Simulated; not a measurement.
BH3O3···AsH3

Input

```
crystal:
  periodic: [false, false, false]
  atoms:
    - {symbol: B, position_ang: [0.790927, 1.081306, -0.805617]}
    - {symbol: O, position_ang: [1.265014, 2.032411, -1.666537]}
    - {symbol: O, position_ang: [1.549891, 0.662942, 0.243779]}
    - {symbol: O, position_ang: [-0.458279, 0.554911, -1.013442]}
    - {symbol: H, position_ang: [-2.152800, -0.865714, 1.520812]}
    - {symbol: As, position_ang: [-0.835141, -1.610281, 1.436845]}
    - {symbol: H, position_ang: [2.146131, 2.326824, -1.426075]}
    - {symbol: H, position_ang: [1.103747, -0.009852, 0.775115]}
    - {symbol: H, position_ang: [-0.881790, 0.936023, -1.785694]}
    - {symbol: H, position_ang: [-1.277908, -2.455141, 0.258881]}
    - {symbol: H, position_ang: [-1.249991, -2.653327, 2.462033]}
basis:
  gaussian: {orbitals: def2-TZVPP}
hamiltonian: {xc: pbe0, dispersion: d4}
output: {orbitals: {seedname: orbitals}}
```

Command:

```sh
dft run in.yaml --threads 8 --pin off --events-out ev --progress --plain --max-ram 19148MiB
```

The reactant side of a reaction path; geometry: PBE0-D4/def2-TZVP.

These are results of RKS PBE0-D4/def2-TZVPP, not measurements.

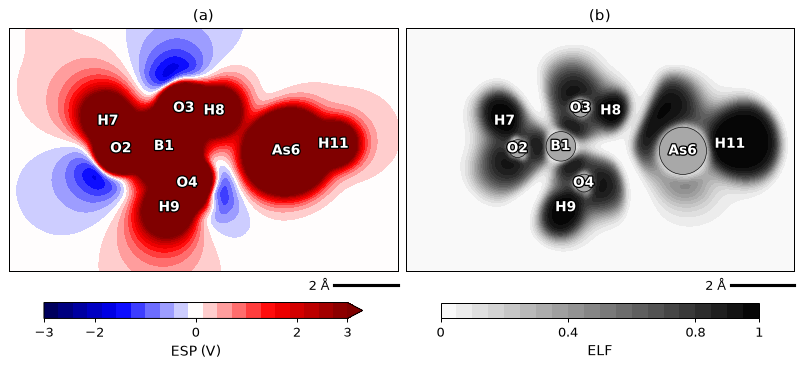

Figure 1. (a) molecular electrostatic potential; (b) electron localisation function on the plane of atoms B1, O2 and H7. Grey discs cover the atomic cores in the ELF map.

**What does the map show?**

Atoms in the plane: B, O, As and H. As6···H8 (2.60 Å): the ELF dips to about 0.10 between them. B–O (1.36 Å): the ELF peaks at about 0.90 between the atoms: a short, strongly polar bond. O–H (0.96 Å): the ELF climbs to about 1 towards the hydrogen, as it does in any bond to H; an ordinary covalent bond to hydrogen. As–H (1.52 Å): the ELF climbs to about 1 towards the hydrogen. The ELF also peaks beside O2, As6 and O3, away from the bonds: lone-pair regions. Outside the dense part of the complex the potential is most negative (−1.7 V) near O3.

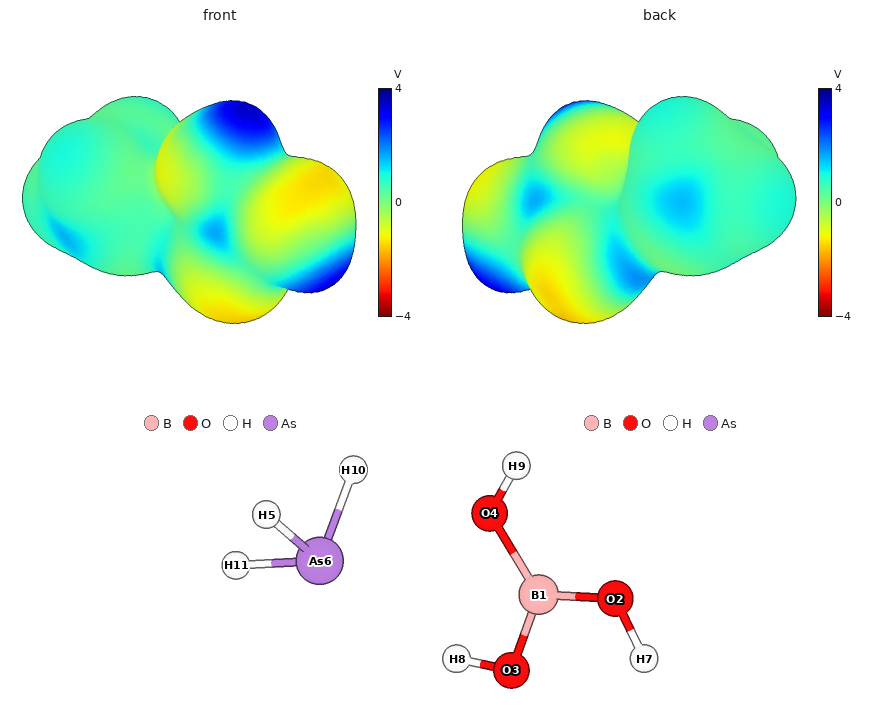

Figure 2. The molecular electrostatic potential painted on the density surface at 0.004 e/bohr³, seen from the front and from behind; the colour scale runs from red (negative) to blue (positive). The bare structure is drawn below in the same view.

**Where is the surface potential most negative and most positive?**

The most negative region (about −1.5 V) lies over O3, the most positive (about +3.3 V) over H7 and H9. O3 is a likely acceptor of a hydrogen bond.

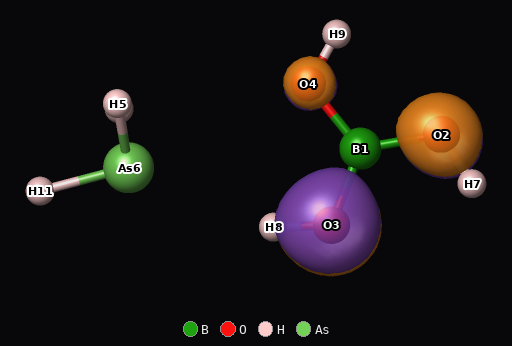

Figure 3. The HOMO−1 at ±0.15 Å⁻³ᐟ² (orange and purple are the two phases), seen across its widest extent.

**What is the character of this orbital?**

By Hirshfeld shares it lies mainly on O3 (about 55 %) and O2 (about 25 %). Its energy is −9.15 eV.

The PBE0-D4/def2-TZVPP run behind this (11 atoms in its input) took 2 s on 8 threads of Arm Neoverse V1. The host was shared, so the time is rough. The program was a development build.
